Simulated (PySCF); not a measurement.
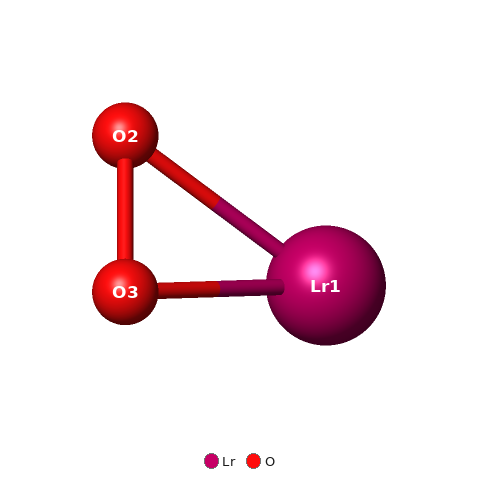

State: charge −1, singlet. Harmonic vibrations computed with RKS-based PBE0, Lr Stuttgart RSC 1997 with ECP60, O def2-SVP; scalar-relativistic core potentials; density fitting (PySCF 2.14.0) at a stationary point of the same level.

**Minimum or transition state?**

A minimum: no imaginary frequency, and the lowest mode lies at 483 cm⁻¹.

**List the wavenumbers.**

3 modes: 483, 507, 868 cm⁻¹.

This isn't the lowest structure that the search found: a singlet minimum of C2v symmetry lies 107 kJ/mol lower at the level of the geometry.

Timing: one of the runs behind this, made with PySCF (3 atoms in its input), took 23 s of wall time on 4 threads (processor not recorded).
